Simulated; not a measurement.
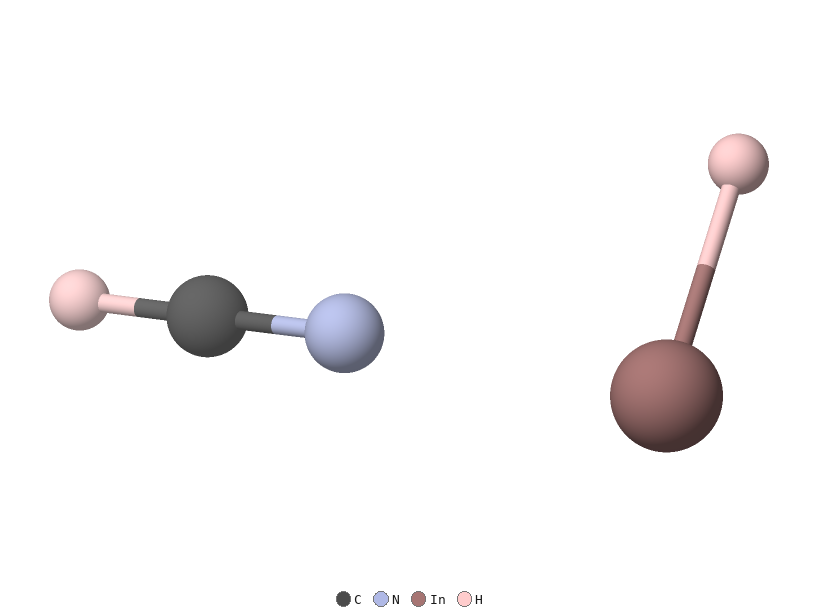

The picture shows the input geometry.

Input:

```yaml
crystal:
  periodic: [false, false, false]
  atoms:
    - {symbol: C, position_ang: [-0.269516, -1.469137, 0.497649]}
    - {symbol: N, position_ang: [0.129540, -0.432316, 0.225845]}
    - {symbol: In, position_ang: [1.243006, 2.039359, -0.349755]}
    - {symbol: H, position_ang: [-0.645018, -2.437810, 0.750396]}
    - {symbol: H, position_ang: [-0.408114, 2.226205, -1.165436]}
basis:
  gaussian: {orbitals: def2-SVP}
hamiltonian: {xc: {name: revPBE}}
md: {timestep: 0.5 fs, n_steps: 20, ensemble: nvt_langevin, temperature: 500, initial_velocities: maxwell_boltzmann, friction: 0.01, seed: 476}
```

It was started with:

```sh
dft run in.yaml --threads 2 --pin off --events-out ev --progress --plain --max-ram 4352MiB
```

Result (its end):

```
mean field -7730.72750656 eV, -284.0989957908 hartree, gradient 1.6e-5 eV, S^2 0.000000; 1 other end points of the search recorded, 0 dependent functions left out
the calculation of the forces begins
reference -7730.72755552 eV, -284.0989975900 hartree; 18, 18 occupied and 46, 46 virtual orbitals, 762 factors
md step    20: t =    10.00 fs  T =   372.7 K  F+E_penalty+E_count = -7730.72750656 eV  E_kin = 0.240881 eV  (26 SCF iters)
Total energy: -7730.72755552 eV, -284.0989975900 hartree
Atom 0 at    -0.222833    -1.476269     0.511682 Å, force     0.143062     0.249195     0.304814 eV/Å
Atom 1 at     0.216253    -0.424986     0.238734 Å, force    -0.341323    -0.478908    -0.124841 eV/Å
Atom 2 at     1.230271     2.043724    -0.349402 Å, force    -0.134876     0.279215    -0.222480 eV/Å
Atom 3 at    -0.608731    -2.429772     0.883888 Å, force     0.058458     0.118752    -0.213427 eV/Å
Atom 4 at    -0.327466     2.370234    -1.503698 Å, force     0.274679    -0.168253     0.255934 eV/Å
Dipole moment:    -0.175301    -0.911199     0.382969 e Å
```

The calculation finished and met its thresholds.

The run behind this (5 atoms in its input) took 15 s (wall time) on 2 threads of Intel Xeon Platinum 8375C. The host was shared, and the program was a development build.
